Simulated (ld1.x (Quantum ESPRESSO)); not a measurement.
# An ultrasoft potential for platinum, from input to tests

Aim: build the potential from the settings below, then test how well it stands in for the atom: other configurations, scattering, ghost states and the plane-wave cutoff that it needs.

The numbers are computed with ld1.x (Quantum ESPRESSO) 7.5 (PBE, scalar-relativistic, spin-unpolarised reference atom).

### Step 1. Starting point

Typed settings, in words:

```
element                 : platinum (Pt, Z = 78)
type                    : ultrasoft
frozen core             : [Kr] 4d10
valence charge          : 32
reference configuration : 4f14 5s2 5p6 5d9 6s1 6p0
partial waves           : 5s (bound): rcut 1.20, rcutus 1.30 bohr; 6s (bound): rcut 1.20, rcutus 1.30 bohr; 5p (bound): rcut 1.60, rcutus 2.05 bohr; 6p (bound, empty): rcut 1.60, rcutus 2.05 bohr; 5d (bound): rcut 1.85, rcutus 2.25 bohr; 5d channel at 0.2 Ry: rcut 1.85, rcutus 2.25 bohr; 4f (bound): rcut 0.85, rcutus 1.05 bohr; 4f channel at -3.05 Ry: rcut 0.85, rcutus 1.05 bohr
local potential         : all-electron potential smoothed inside 1.25 bohr (lloc = -1)
core correction         : not asked for
augmentation charge     : PSQ, inside the norm-conserving radii
```

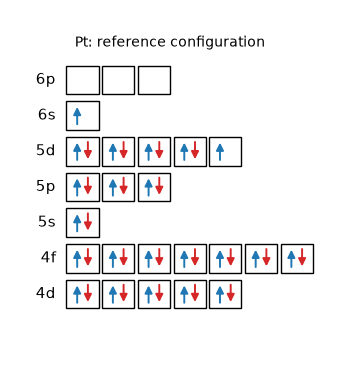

The outer shells as boxes. The arrows follow Hund's rule for the drawing; the calculation itself is spin-unpolarised.

An earlier all-electron run gives the scale for the radii.

All-electron outer shells of the reference configuration (PBE, scalar-relativistic, ld1.x):

```json
{"shell": "4p", "level (eV)": "-519.93", "outermost node (bohr)": "0.22", "outermost maximum (bohr)": "0.41"}
{"shell": "4d", "level (eV)": "-306.83", "outermost node (bohr)": "0.20", "outermost maximum (bohr)": "0.42"}
{"shell": "5s", "level (eV)": "-101.82", "outermost node (bohr)": "0.49", "outermost maximum (bohr)": "0.87"}
{"shell": "4f", "level (eV)": "-70.08", "outermost node (bohr)": "–", "outermost maximum (bohr)": "0.38"}
{"shell": "5p", "level (eV)": "-56.02", "outermost node (bohr)": "0.53", "outermost maximum (bohr)": "0.98"}
{"shell": "5d", "level (eV)": "-6.14", "outermost node (bohr)": "0.57", "outermost maximum (bohr)": "1.26"}
{"shell": "6s", "level (eV)": "-5.66", "outermost node (bohr)": "1.14", "outermost maximum (bohr)": "2.38"}
{"shell": "6p", "level (eV)": "-0.84", "outermost node (bohr)": "1.36", "outermost maximum (bohr)": "3.69"}
```

### Step 2. Generating the potential

File Pt.in:

```
 &input
   title='Pt', zed=78., rel=1, dft='PBE', iswitch=3,
   config='[Xe] 4f14 5d9 6s1 6p0',
   nld=4, rlderiv=2.45, eminld=-9.0, emaxld=5.0, deld=0.04
 /
 &inputp
   pseudotype=3, tm=.true., lloc=-1, rcloc=1.25,
   nlcc=.false.,
   which_augfun='PSQ', rmatch_augfun_nc=.true.,
   file_pseudopw='Pt.UPF', file_wfcaegen='ae.wfc', file_wfcncgen='nc.wfc', file_beta='beta', file_chi='chi', file_wfcusgen='us.wfc'
 /
8
5S  1  0   2.00   0.00  1.20  1.30  0.0
6S  2  0   1.00   0.00  1.20  1.30  0.0
5P  2  1   6.00   0.00  1.60  2.05  0.0
6P  3  1   0.00   0.00  1.60  2.05  0.0
5D  3  2   9.00   0.00  1.85  2.25  0.0
5D  3  2   0.00   0.20  1.85  2.25  0.0
4F  4  3  14.00   0.00  0.85  1.05  0.0
4F  4  3   0.00  -3.05  0.85  1.05  0.0
 &test
   configts(1)='4f14 5s2 5p6 5d9 6s1 6p0'
 /
```

On the command line:

```
ld1.x < Pt.in > Pt.out
```

The output, Pt.out (without the banner and most projector matrices):

```text
     Program LD1 v.7.5
     --------------------------- All-electron run ----------------------------

     Pt
     scalar relativistic calculation

     atomic number is 78.00
     dft =PBE   lsd =0 sic =0 latt =0  beta=0.20 tr2=1.0E-14
     Exchange-correlation= PBE
                           (   1   4   3   4   0   0   0)
     mesh =1277 r(mesh) =  98.81913 a.u. xmin = -7.00 dx = 0.01250
     1 Ry =  13.60569312 eV, c = 137.03599908

     n l     nl                  e(Ry)          e(Ha)          e(eV)
     1 0     1S 1( 2.00)     -5765.1789     -2882.5894    -78439.2542
     2 0     2S 1( 2.00)     -1012.7710      -506.3855    -13779.4512
     2 1     2P 1( 6.00)      -877.5779      -438.7889    -11940.0552
     3 0     3S 1( 2.00)      -237.8928      -118.9464     -3236.6959
     3 1     3P 1( 6.00)      -198.5305       -99.2653     -2701.1453
     4 0     4S 1( 2.00)       -51.1201       -25.5601      -695.5248
     4 1     4P 1( 6.00)       -38.2145       -19.1072      -519.9347
     3 2     3D 1(10.00)      -155.8883       -77.9441     -2120.9682
     5 0     5S 1( 2.00)        -7.4835        -3.7418      -101.8186
     5 1     5P 1( 6.00)        -4.1173        -2.0586       -56.0182
     4 2     4D 1(10.00)       -22.5518       -11.2759      -306.8335
     4 3     4F 1(14.00)        -5.1506        -2.5753       -70.0775
     5 2     5D 1( 9.00)        -0.4514        -0.2257        -6.1410
     6 0     6S 1( 1.00)        -0.4159        -0.2080        -5.6590
     6 1     6P 1( 0.00)        -0.0618        -0.0309        -0.8404

     final scf error:  8.4E-15 reached in  33 iterations

     Etot =  -36827.040744 Ry,  -18413.520372 Ha, -501057.414987 eV

     Ekin =   41083.472486 Ry,   20541.736243 Ha,  558969.119073 eV
     Encl =  -91527.342179 Ry,  -45763.671089 Ha,-1245292.930048 eV
     Eh   =   14325.193858 Ry,    7162.596929 Ha,  194904.191556 eV
     Exc  =    -708.364909 Ry,    -354.182454 Ha,   -9637.795568 eV

     normalization and overlap integrals

     s(1S/1S) =  1.000000  <r> =   0.0171  <r2> =    0.0004  r(max) =   0.0106
     s(2S/2S) =  1.000000  <r> =   0.0723  <r2> =    0.0062  r(max) =   0.0612
     s(2P/2P) =  1.000000  <r> =   0.0652  <r2> =    0.0052  r(max) =   0.0507
     s(3S/3S) =  1.000000  <r> =   0.1871  <r2> =    0.0400  r(max) =   0.1726
     s(3P/3P) =  1.000000  <r> =   0.1882  <r2> =    0.0411  r(max) =   0.1726
     s(4S/4S) =  1.000000  <r> =   0.4150  <r2> =    0.1944  r(max) =   0.3890
     s(4P/4P) =  1.000000  <r> =   0.4419  <r2> =    0.2219  r(max) =   0.4089
     s(3D/3D) =  1.000000  <r> =   0.1704  <r2> =    0.0340  r(max) =   0.1396
     s(5S/5S) =  1.000000  <r> =   0.9525  <r2> =    1.0184  r(max) =   0.8657
     s(5P/5P) =  1.000000  <r> =   1.1047  <r2> =    1.3824  r(max) =   0.9810
     s(4D/4D) =  1.000000  <r> =   0.4682  <r2> =    0.2534  r(max) =   0.4193
     s(4F/4F) =  1.000000  <r> =   0.5162  <r2> =    0.3247  r(max) =   0.3842
     s(5D/5D) =  1.000000  <r> =   1.6991  <r2> =    3.5189  r(max) =   1.2596
     s(6S/6S) =  1.000000  <r> =   2.9330  <r2> =    9.9362  r(max) =   2.3828
     s(6P/6P) =  1.000000  <r> =   5.0579  <r2> =   31.0052  r(max) =   3.6906

     ------------------------ End of All-electron run ------------------------

     --------------------- Generating US pseudopotential ---------------------

      Generating local potential from pseudized AE potential:
      Matching radius rcloc =   1.2500

      Local pseudo, rcloc= 1.244 Estimated cut-off energy=    16.39 Ry
      Wfc-us  5S rcutus= 1.308  Estimated cut-off energy=    31.07 Ry
      Wfc-us  6S rcutus= 1.308  Estimated cut-off energy=    57.96 Ry
      Wfc-us  5P rcutus= 2.051  Estimated cut-off energy=    21.01 Ry
      Wfc-us  6P rcutus= 2.051  Estimated cut-off energy=    39.16 Ry
      Wfc-us  5D rcutus= 2.267  Estimated cut-off energy=    22.86 Ry
      Wfc-us  5D rcutus= 2.267  Estimated cut-off energy=    30.36 Ry
      Wfc-us  4F rcutus= 1.044  Estimated cut-off energy=   150.12 Ry
      Wfc-us  4F rcutus= 1.044  Estimated cut-off energy=   237.98 Ry

     Q pseudized with Bessel functions
     Expected ecutrho=     803.1476 due to l1=  3   l2=  3

     ------------------- End of pseudopotential generation -------------------

     [... the all-electron block is printed once more ...]


     Computing logarithmic derivative in   2.45852
     Computing logarithmic derivative in   2.45852
     Computing the partial wave expansion
     R is outside the sphere for l=    0 j= 0.00
     R is outside the sphere for l=    0 j= 0.00
     R is outside the sphere for l=    1 j= 0.00
     R is outside the sphere for l=    1 j= 0.00
     R is outside the sphere for l=    2 j= 0.00
     R is outside the sphere for l=    2 j= 0.00
     R is outside the sphere for l=    3 j= 0.00
     R is outside the sphere for l=    3 j= 0.00

     ---------------------- Testing the pseudopotential ----------------------

     Pt
     scalar relativistic calculation

     atomic number is 78.00   valence charge is 32.00
     dft =PBE   lsd =0 sic =0 latt =0  beta=0.20 tr2=1.0E-14
     mesh =1277 r(mesh) =  98.81913 xmin = -7.00 dx = 0.01250

     n l     nl             e AE (Ry)        e PS (Ry)    De AE-PS (Ry)
     4 3     4F   1(14.00)       -5.15060       -5.15059       -0.00001
     1 0     5S   1( 2.00)       -7.48353       -7.48351       -0.00002
     2 1     5P   1( 6.00)       -4.11726       -4.11725       -0.00001
     3 2     5D   1( 9.00)       -0.45135       -0.45134       -0.00001
     2 0     6S   1( 1.00)       -0.41593       -0.41591       -0.00002
     3 1     6P   1( 0.00)       -0.06177       -0.06176       -0.00000

     eps = 5.0E-15  iter = 10

     Etot =  -36827.040744 Ry,  -18413.520372 Ha, -501057.414987 eV
     Etotps = -1065.265089 Ry,    -532.632544 Ha,  -14493.669892 eV

     Ekin =     159.737125 Ry,      79.868562 Ha,    2173.334298 eV
     Encl =   -2417.407470 Ry,   -1208.703735 Ha,  -32890.504196 eV
     Ehrt =     971.545369 Ry,     485.772685 Ha,   13218.548149 eV
     Ecxc =     -72.569189 Ry,     -36.284594 Ha,    -987.354114 eV
     Epseu=     293.429077 Ry,     146.714538 Ha,    3992.305971 eV

     ---------------------- End of pseudopotential test ----------------------
```

It took 1.6 s on 1 thread of Neoverse-V1, shared host. (Generation and the later configuration tests together.)

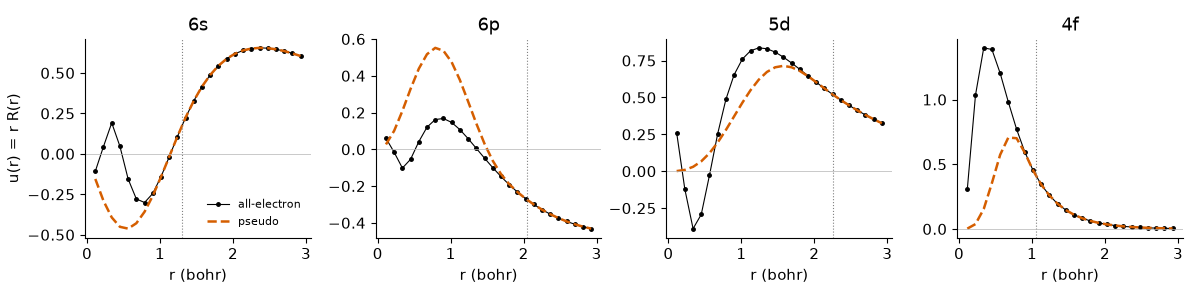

All-electron and pseudo partial waves (6s, 6p, 5d, 4f), with the matching radii dotted. The curves join 26 sampled radii, too few to resolve the innermost nodes.

### Step 3. Configuration tests

File Pt.test.in:

```
 &input
   title='Pt', zed=78., rel=1, dft='PBE', iswitch=2,
   config='[Xe] 4f14 5d9 6s1 6p0'
 /
 &test
   file_pseudo='Pt.UPF', nconf=8,
   configts(1)='4f14 5s2 5p6 5d9 6s1 6p0',
   configts(2)='4f14 5s2 5p6 5d9 6s0 6p0',
   configts(3)='4f14 5s2 5p6 5d8 6s0 6p0',
   configts(4)='4f14 5s2 5p6 5d7 6s0 6p0',
   configts(5)='4f14 5s1 5p6 5d9 6s1 6p0',
   configts(6)='4f13 5s2 5p6 5d9 6s1 6p0',
   configts(7)='4f14 5s2 5p6 5d8 6s1 6p0',
   configts(8)='4f14 5s2 5p6 5d6 6s0 6p0'
 /
```

On the command line:

```
ld1.x < Pt.test.in > Pt.test.out
```

Pt.test.out, the pseudopotential blocks:

```text
     ---------------------- Testing the pseudopotential ----------------------

     Pt
     scalar relativistic calculation

     atomic number is 78.00   valence charge is 32.00
     dft =PBE   lsd =0 sic =0 latt =0  beta=0.20 tr2=1.0E-14
     mesh =1277 r(mesh) =  98.81913 xmin = -7.00 dx = 0.01250

     n l     nl             e AE (Ry)        e PS (Ry)    De AE-PS (Ry)
     4 3     4F   1(14.00)       -5.15060       -5.15059       -0.00001
     1 0     5S   1( 2.00)       -7.48353       -7.48351       -0.00002
     2 1     5P   1( 6.00)       -4.11726       -4.11725       -0.00001
     3 2     5D   1( 9.00)       -0.45135       -0.45134       -0.00001
     2 0     6S   1( 1.00)       -0.41593       -0.41591       -0.00002
     3 1     6P   1( 0.00)       -0.06177       -0.06176       -0.00000

     eps = 3.9E-15  iter = 10

     Etot =  -36827.040744 Ry,  -18413.520372 Ha, -501057.414987 eV
     Etotps = -1065.265089 Ry,    -532.632544 Ha,  -14493.669893 eV

     Ekin =     159.737125 Ry,      79.868562 Ha,    2173.334299 eV
     Encl =   -2417.407471 Ry,   -1208.703735 Ha,  -32890.504199 eV
     Ehrt =     971.545369 Ry,     485.772685 Ha,   13218.548151 eV
     Ecxc =     -72.569189 Ry,     -36.284594 Ha,    -987.354114 eV
     Epseu=     293.429077 Ry,     146.714538 Ha,    3992.305970 eV

     ---------------------- End of pseudopotential test ----------------------
```

7 tests gave no usable energy difference (4f14 5s2 5p6 5d9 6s0 6p0; 4f14 5s2 5p6 5d8 6s0 6p0; 4f14 5s2 5p6 5d7 6s0 6p0; 4f14 5s1 5p6 5d9 6s1 6p0; others); the test run stopped with "negative rho".

### Step 4. Does it scatter like the atom?

Taken from the files of the generation run. The phase is arctan(r·u′/u) with u = r·R, unwrapped, with energies in Ry. A pole is an energy at which the radial function vanishes at the test radius. The pseudo phase is shifted by a multiple of π to meet the all-electron one at the reference energy. Levels narrower than the energy grid can be missing from the poles. Left out: p, where the overlap operator is not positive , so their phases aren't trusted. The last column is the largest difference on the grid between −1 and +1 Ry.

| channel | radius (bohr) | reference (Ry) | poles AE | poles PS | window around the reference with phases within 0.05 rad (Ry) | largest difference near zero (rad) |
| --- | --- | --- | --- | --- | --- | --- |
| s | 2.46 | -0.42 | -7.46, 2.31 | -7.46, 2.30 | the whole range | 0.000 |
| d | 2.46 | -0.45 | 0.07 | -2.70, 0.07 | -2.6 to 2.8 | 0.000 |
| f | 2.46 | -5.15 | -5.14, 4.23 | -5.14, 4.23 | the whole range | 0.000 |

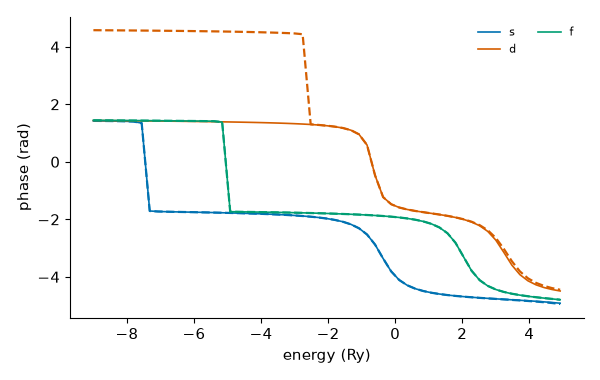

All-electron (solid) and pseudo (dashed) phases against energy.

### Step 5. Cutoff and ghost test in a Bessel basis

A separate test, outside the generator: the pseudo-atom's Hamiltonian at the reference potential is diagonalised in spherical Bessel functions j_l(qr) that vanish at 20 bohr, with q² up to the cutoff.

No cutoffs are read. The overlap operator is not positive in p (lowest eigenvalue -0.350), so the test is not defined there. Ghost test: ghost state, bound below the all-electron valence or empty levels of the same l: d at -36.6 eV (p not tested).

### Step 6. What came out

| quantity | value |
| --- | --- |
| cutoffs | not determined |
| bound ghosts | d at -36.59 eV |
| configuration tests | no usable energy difference |
| largest phase difference near zero energy, channels read | 0.000 rad |
| lowest eigenvalue of the overlap (Bessel basis) | -0.350 (p) |
| density cutoff estimated by the generator | 803 Ry |

**Reading.** A bound ghost (d) makes it unfit for use: electrons can fall into a state that the atom doesn't have. The overlap operator is not positive definite in p, so a plane-wave run would break down once the basis is large enough. The test run broke off, so later configurations gave nothing; no test gave an energy difference. No cutoffs are read. Near zero energy the phases of the channels with partial waves that could be evaluated agree within 0.001 rad. The pseudo curves have a pole with no partner nearby in the atom's: d at -2.70 Ry.
